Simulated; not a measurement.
# Be(0001) with 2 thermally displaced layers, 2x2: scattering by thermal displacements

How much do lattice vibrations at 300 K scatter the electrons of Be? Layers with random displacements are laid between perfect leads, and the resistance is followed against their length. The measured value for the pure metal at this temperature is 3.76 µΩ cm (CRC Handbook of Chemistry and Physics, 84th ed., 2003, Electrical Resistivity of Pure Metals).

Method: plane-wave DFT, PBE, PAW files; ballistic transport by layer matching (Landauer), zero bias; PAW set soft_1.

### Step 1. Starting point

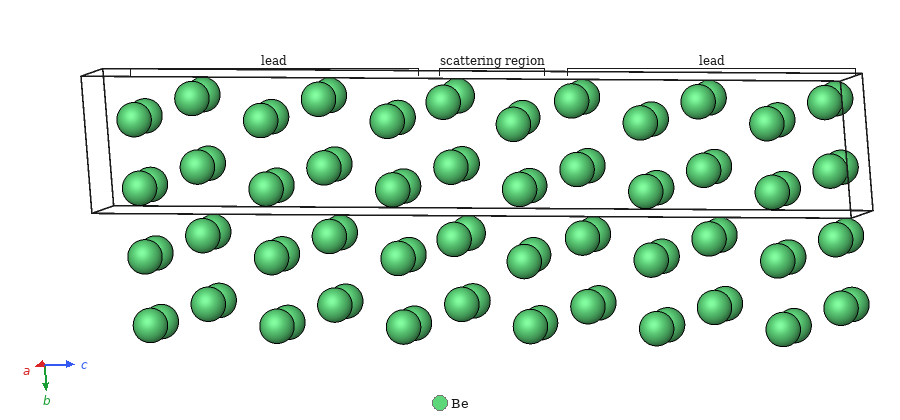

Start, viewed from the side, with the c axis across the page; beryllium green. 1×2×1 cells are drawn.

The cell holds 48 atoms: 48 Be. Cell: a = 4.573 Å, b = 4.573 Å, c = 21.500 Å, α = 90.0°, β = 90.0°, γ = 120.0°. It derives from Be. Regions: lead, 40 atoms (40 Be); scattering region, 8 atoms (8 Be). The structure is stacked along c, and the current runs across the ab planes.

### Step 2. With 2 displaced layers

Each atom of 2 layers is moved at random, by amounts drawn from a normal law 0.0598 Å wide in each direction from the Debye model (1440 K) at 300 K. The layers about the cell's end stay perfect and serve as the lead. Disorder leaves little or no symmetry, which makes such runs dear. Energies from -0.05 to 0.05 eV in steps of 0.05 eV are too few for the program's thermal sum, so it prints no conductance; for a metal the transmission near the Fermi level serves, at a fraction of the cost.

Contents of input.yaml:

```yaml
crystal:
  lattice:
    - [4.5732, 0.0, 0.0]
    - [-2.2866, 3.9605073766, 0.0]
    - [0.0, 0.0, 21.4998]
  atoms:
    - { symbol: Be, position: [0.1666666667, 0.3333333333, 0.0416666667] }
    - { symbol: Be, position: [0.1666666667, 0.8333333333, 0.0416666667] }
    - { symbol: Be, position: [0.6666666667, 0.3333333333, 0.0416666667] }
    - { symbol: Be, position: [0.6666666667, 0.8333333333, 0.0416666667] }
    - { symbol: Be, position: [0.3333333333, 0.1666666667, 0.125] }
    - { symbol: Be, position: [0.3333333333, 0.6666666667, 0.125] }
    - { symbol: Be, position: [0.8333333333, 0.1666666667, 0.125] }
    - { symbol: Be, position: [0.8333333333, 0.6666666667, 0.125] }
    - { symbol: Be, position: [0.1666666667, 0.3333333333, 0.2083333333] }
    - { symbol: Be, position: [0.1666666667, 0.8333333333, 0.2083333333] }
    - { symbol: Be, position: [0.6666666667, 0.3333333333, 0.2083333333] }
    - { symbol: Be, position: [0.6666666667, 0.8333333333, 0.2083333333] }
    - { symbol: Be, position: [0.3333333333, 0.1666666667, 0.2916666667] }
    - { symbol: Be, position: [0.3333333333, 0.6666666667, 0.2916666667] }
    - { symbol: Be, position: [0.8333333333, 0.1666666667, 0.2916666667] }
    - { symbol: Be, position: [0.8333333333, 0.6666666667, 0.2916666667] }
    - { symbol: Be, position: [0.1666666667, 0.3333333333, 0.375] }
    - { symbol: Be, position: [0.1666666667, 0.8333333333, 0.375] }
    - { symbol: Be, position: [0.6666666667, 0.3333333333, 0.375] }
    - { symbol: Be, position: [0.6666666667, 0.8333333333, 0.375] }
    - { symbol: Be, position: [0.3339804955, 0.1646707056, 0.4601157792] }
    - { symbol: Be, position: [0.3306592289, 0.6585732838, 0.4593397369] }
    - { symbol: Be, position: [0.8575504706, 0.1809760322, 0.4563746737] }
    - { symbol: Be, position: [0.8120671676, 0.657249666, 0.4584483532] }
    - { symbol: Be, position: [0.134591475, 0.3300276287, 0.5381990053] }
    - { symbol: Be, position: [0.1529735838, 0.8251101708, 0.5407863294] }
    - { symbol: Be, position: [0.6799283532, 0.3490845789, 0.5413089247] }
    - { symbol: Be, position: [0.6795212519, 0.8232829637, 0.5426450013] }
    - { symbol: Be, position: [0.3333333333, 0.1666666667, 0.625] }
    - { symbol: Be, position: [0.3333333333, 0.6666666667, 0.625] }
    - { symbol: Be, position: [0.8333333333, 0.1666666667, 0.625] }
    - { symbol: Be, position: [0.8333333333, 0.6666666667, 0.625] }
    - { symbol: Be, position: [0.1666666667, 0.3333333333, 0.7083333333] }
    - { symbol: Be, position: [0.1666666667, 0.8333333333, 0.7083333333] }
    - { symbol: Be, position: [0.6666666667, 0.3333333333, 0.7083333333] }
    - { symbol: Be, position: [0.6666666667, 0.8333333333, 0.7083333333] }
    - { symbol: Be, position: [0.3333333333, 0.1666666667, 0.7916666667] }
    - { symbol: Be, position: [0.3333333333, 0.6666666667, 0.7916666667] }
    - { symbol: Be, position: [0.8333333333, 0.1666666667, 0.7916666667] }
    - { symbol: Be, position: [0.8333333333, 0.6666666667, 0.7916666667] }
    - { symbol: Be, position: [0.1666666667, 0.3333333333, 0.875] }
    - { symbol: Be, position: [0.1666666667, 0.8333333333, 0.875] }
    - { symbol: Be, position: [0.6666666667, 0.3333333333, 0.875] }
    - { symbol: Be, position: [0.6666666667, 0.8333333333, 0.875] }
    - { symbol: Be, position: [0.3333333333, 0.1666666667, 0.9583333333] }
    - { symbol: Be, position: [0.3333333333, 0.6666666667, 0.9583333333] }
    - { symbol: Be, position: [0.8333333333, 0.1666666667, 0.9583333333] }
    - { symbol: Be, position: [0.8333333333, 0.6666666667, 0.9583333333] }
kpoints:
  mp_grid: { grid: [6, 6, 1] }
hamiltonian:
  xc: pbe
  pseudopotentials: { kind: paw, paw: { folder: soft_1 } }
scf:
  occupations: { method: fermi_dirac, width: 0.1 }
output:
  transmission:
    leads: [[0, 8]]
    kmesh: [12, 12]
    e_range: [-0.05, 0.05]
    de: 0.05
  write_potential: true
  write_density: true
  volumetric_format: npy
  elf: true
```

The run is started by

```sh
$ dft run input.yaml --threads 4 --pin off --max-ram 15360MiB --backend cpu --events-out ev --progress --plain --runs-dir out
```

Numbers of over 12 decimals in the logs are rounded to 6 here.

The program printed:

```text
Engine: dft, aarch64-unknown-linux-gnu
Pseudopotentials: kind: paw
Pseudopotential: Be, paw, valence charge 2, recommended cutoff 420 eV (normal), soft_1/Be.paw
Functional definition: PBE
  parameter kappa = 0.804
  parameter beta = 0.066725
  exchange = pbe_x(kappa = kappa, mu = beta*pi^2/3)
  correlation = pbe_c(beta = beta)
Crystal: 48 atoms, lattice volume = 389.409 Å³
Basis set: ecut = 420 eV, 7661 PW (Γ)
Bands: 96, of which v1, the nominal top of the filled ones, is band 48 counted from 1 (47 counted from 0)
Symmetry: 1 space group operations
Space group: P1 (ITA 1), of the structure as read, at distance tolerance 7.3e-5 Å
k-points: 20 of 36 (time reversal used)
Non-local potential: Be, projectors of the file, l = 0: 2, l = 1: 2, l = 2: 1
PAW form: soft (Blöchl's): semilocal exchange-correlation on the pseudo side does not see the compensation charge
PAW one-centre angular grid: Be, 110 points (default); XC on 64 Gauss nodes
Initial density: superposition of atomic densities (chi_scale 0.1, normalization cell)
Initial wavefunctions: pseudopotential atomic-orbital guess
Functional: x = pbe(κ = 0.804, μ = 0.219515), c = pbe(β = 0.066725)
SCF iter   1: F=—  HF=-4453.525093 eV  |F-HF|=—  |Δ(HF+E_count)|=         —  Δρ=1.51e-2  dr2=9.10e-1  ethr=3.10e-3  ⟨swp⟩=9.5  Hψ=13592  notcnv=0  defer=177
preconditioner: auto → Kerker (q_TF=auto, 2.160 Å⁻¹)  [metal: Δε(μ)=0.045 eV  Ē_g=9.209 eV  σ=0.100 eV  W_gap=0.11  n_scr=80 (ndim 8)  ℏωp=18.4 eV  f_vac=0.000  D(μ)=3.10/eV (n_scr^D=8)]
SCF iter   2: F=—  HF=-4452.670445 eV  |F-HF|=—  |Δ(HF+E_count)|=   8.55e-1  Δρ=9.17e-3  dr2=3.32e-1  ethr=9.48e-4  ⟨swp⟩=1.6  Hψ=2383  notcnv=0  defer=343
SCF iter   3: F=—  HF=-4452.396406 eV  |F-HF|=—  |Δ(HF+E_count)|=   2.74e-1  Δρ=1.07e-3  dr2=4.36e-3  ethr=3.46e-4  ⟨swp⟩=2.3  Hψ=2343  notcnv=0  defer=343
SCF iter   4: F=—  HF=-4452.395084 eV  |F-HF|=—  |Δ(HF+E_count)|=   1.32e-3  Δρ=6.77e-5  dr2=6.79e-5  ethr=4.55e-6  ⟨swp⟩=1.0  Hψ=1503  notcnv=0  defer=343
SCF iter   5: F=—  HF=-4452.395146 eV  |F-HF|=—  |Δ(HF+E_count)|=   6.11e-5  Δρ=1.85e-5  dr2=2.39e-5  ethr=7.08e-8  ⟨swp⟩=1.2  Hψ=1774  notcnv=0  defer=375
SCF iter   6: F=—  HF=-4452.395144 eV  |F-HF|=—  |Δ(HF+E_count)|=   1.24e-6  Δρ=6.30e-6  dr2=3.82e-6  ethr=2.49e-8  ⟨swp⟩=1.0  Hψ=1503  notcnv=0  defer=375
SCF iter   7: F=-4452.395144 eV  HF=-4452.395144 eV  |F-HF|=8.08e-8  |Δ(HF+E_count)|=   1.98e-7  Δρ=1.21e-6  dr2=8.36e-8  ethr=1.04e-10  ⟨swp⟩=10.2  Hψ=8681  notcnv=0
SCF 1 converged in 7 iterations: F = -4452.395144 eV  dr2 = 8.36e-8
  greatest PAW one-centre occupation: 0.361 electrons in one spin orbital (limit 2), on the Be atom at site 24 (counted from 0), in its partial waves of l = 0
transmission: 210 of 2072 steps passed
transmission: 420 of 2072 steps passed
[...]
transmission: 2072 of 2072 steps passed
SCF converged after 7 iterations
Free energy (F): -4452.395144 eV
Harris-Foulkes:  -4452.395144 eV  (|F-HF|=8.08e-8)
Internal energy: -4452.296403 eV  (E = F + TS)
E sigma→0 (E₀):  -4452.345773 eV
Entropy (-TS):   -0.098741 eV (-2.057 meV/atom)
Fermi energy:    8.265512 eV
--- Per-component energies (eV) ---
  E_band       = 278.230762
  E_kinetic    = 1008.479034
  E_local      = 145.367961  (includes V_loc(G=0)·N_el)
  E_nonlocal   = 180.281789
  E_hartree    = 2.455744
  E_xc         = -974.964289
  E_vxc        = -986.895021  (∫ρ·V_xc dr)
  E_paw        = -2828.584786  (= ΣΔE_a)
  E_vpaw       = -73.914321  (= ΣTr[D̂ρ^β])
  E_aug_tail   = -0.000030  (compensation charges beyond the density's cutoff)
  E_ewald      = -1985.331825
  E_smearing   = -0.098741  (= −TS)
  E_closure    = -0.000000  (closes the sum)
  Σ components = -4452.395144   (vs F -4452.395144, Δ=0.00e0)
--- Band table (eV; the first three rows and the last of 20) ---
  k-point 0: bands = [... 44 lower, 4.7663, 4.7675, 4.7986, 4.9527, 8.9802, 9.3082, 9.3253, 9.3458, ... 44 higher]
  k-point 1: bands = [... 44 lower, 5.5300, 5.9189, 5.9309, 6.3800, 9.0395, 9.3990, 9.4517, 9.4859, ... 44 higher]
  k-point 2: bands = [... 44 lower, 6.6558, 7.0297, 7.0716, 7.6142, 8.3524, 9.1864, 9.7027, 9.7603, ... 44 higher]
  k-point 19: bands = [... 44 lower, 7.3304, 7.3345, 8.6342, 8.6833, 9.1632, 9.2238, 9.6134, 9.7203, ... 44 higher]
--- Transmission ---
  basis      : 163 plane waves across, 28 finite elements along
  points     : 74, standing for a mesh of 12 x 12
  energies   : 3 from -0.050000 to 0.050000 eV about the Fermi level, 0.050000 eV apart; the leads are filled to 0.000000 eV, and channels, transmission and decay are at 0.000000 eV
  crystal 0  : Be8, at the sites [0, 8], period 3.5833 Å, over 17.92 Å; its Hamiltonian steps by up to 8.2 meV
    offset         : up to 0.0000 Å between an atom of the period and one for which it stands
    channels       : 5.555556e-1 a spin
    conductance    : none, the energies end too early or step too widely for 300 K: set another output.transmission.e_range or a lower de, or, where they end at an eighth of basis.ecutwfc, a higher one
    slowest decay  : 0.0301 /Å at (0.0000, 0.3333)
  junction   : crystal 0 to crystal 0, 0.65 to 18.57 Å
    transmission   : 5.531165e-1 a spin
    conductance    : none, the energies end too early or step too widely for 300 K: set another output.transmission.e_range or a lower de, or, where they end at an eighth of basis.ecutwfc, a higher one
```

Elapsed: 2.1 min, on 4 threads of Arm Neoverse V1, shared host; peak memory 1.3 GiB; 7.6 min of CPU time.

This step gave:

```yaml
free_energy: -4452.3951 eV
energy_at_zero_smearing: -4452.3458 eV
fermi_energy: 8.266 eV
cell_area: 18.11 Å²
transmission_per_spin_nearest_the_fermi_level: 0.5531
open_channels_per_spin_nearest_the_fermi_level: 0.5556
step_of_the_lead_s_potential: 8.2 meV
```

Per spin. The transmission, zone mean by energy, zero at the Fermi level:

```tsv
energy (eV)	transmission, zone mean
-0.0500	0.553
0.0000	0.553
0.0500	0.428
```

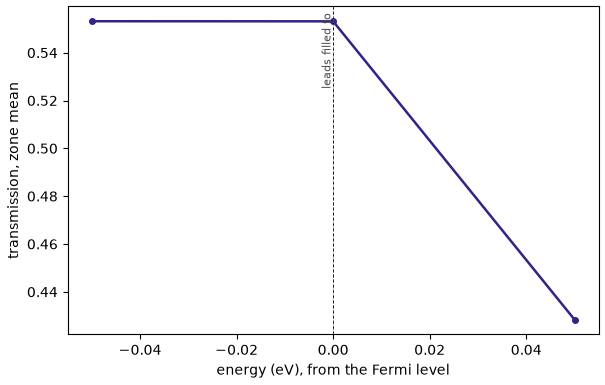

Transmission, zone mean against energy.

Per spin. The open channels, zone mean, lead by energy, zero at the Fermi level:

```tsv
energy (eV)	open channels, zone mean, lead
-0.0500	0.556
0.0000	0.556
0.0500	0.431
```

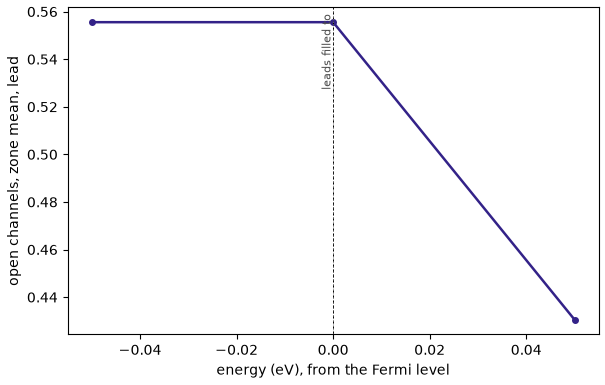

Open channels, zone mean, lead, plotted against energy.

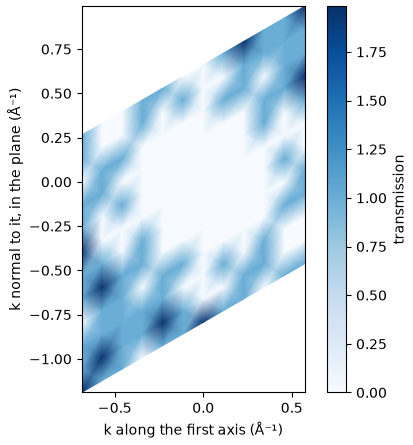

Transmission over k1 and k2. At 0.0000 eV from the Fermi level.

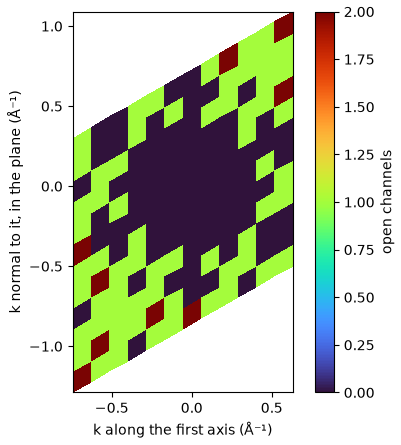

Open channels over k1 and k2. At 0.0000 eV from the Fermi level.

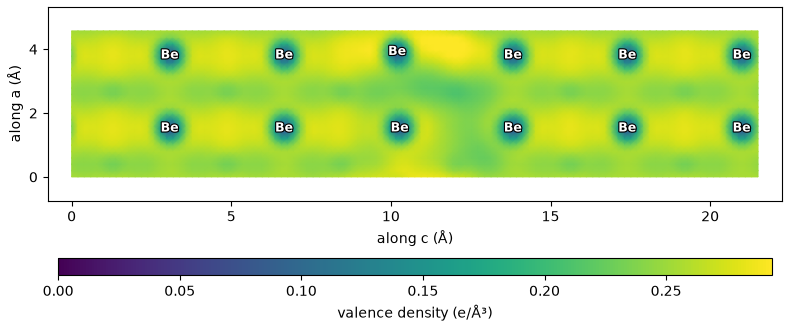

Valence density in the ca plane at fractional y = 0.165, with atoms of Be within 0.2 Å of it. It is the smooth field of the valence electrons, not physical close to the nuclei.

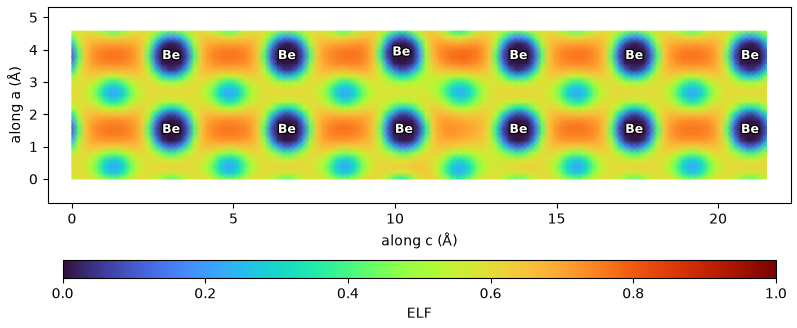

ELF in the ca plane at fractional y = 0.165, with atoms of Be within 0.2 Å of it. It is the smooth field of the valence electrons, not physical close to the nuclei.

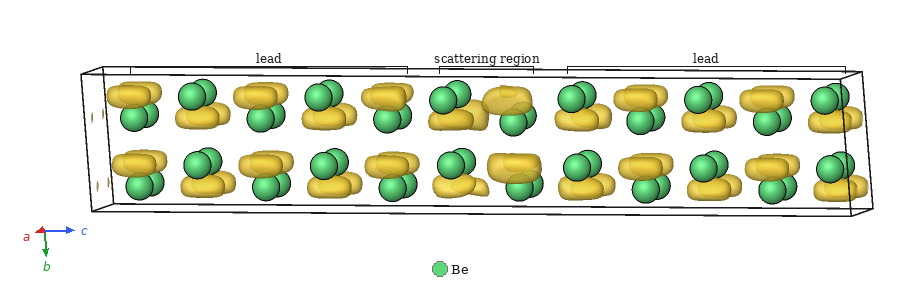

Surface of ELF = 0.72.

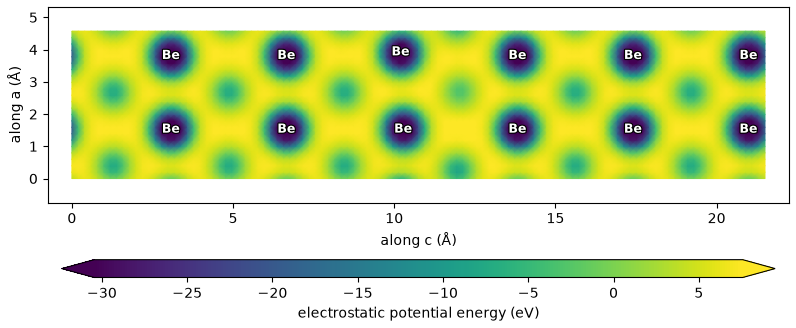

Electrostatic potential energy in the ca plane at fractional y = 0.165, with atoms of Be within 0.2 Å of it. With pseudopotentials it is smooth inside the atoms' cores, unlike the true potential.

Over the solved energies the transmission per spin lies between 0.428 and 0.553, out of 0.514 channels of the lead on average (up to 0.556).

[end of part 1 of 3]

[Logs are printed without paths, hosts, clocks, repeated set-up lines and the standing remarks that a program may print on its own settings, such as how far it seeks lower states.]

[Hosts, paths, dates, database ids (printed as entryN), source tags and the programs' standing remarks are cut or masked in the printed files.]
